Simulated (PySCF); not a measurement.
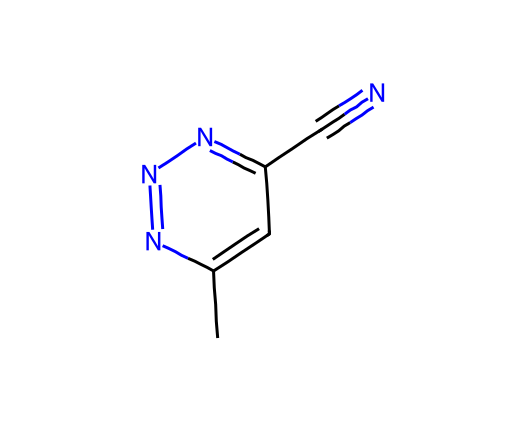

The computed structure is the end point of a GFN2-xTB optimisation. No frequency run is at hand to confirm it as a minimum. Level of theory: B3LYP/pcJ-1, gas phase (PySCF 2.14.0).

Q: Give the HOMO energy (Kohn–Sham orbital) at this level.

A: −7.36 eV.

Q: Estimate the dipole moment.

A: 5.53 D.

Q: Give the LUMO energy (Kohn–Sham orbital) at this level.

A: −3.11 eV.

Run time: the B3LYP/pcJ-1 indirect spin-spin coupling run behind this (13 atoms in its input) took 57 s of wall time on one thread (processor not recorded).
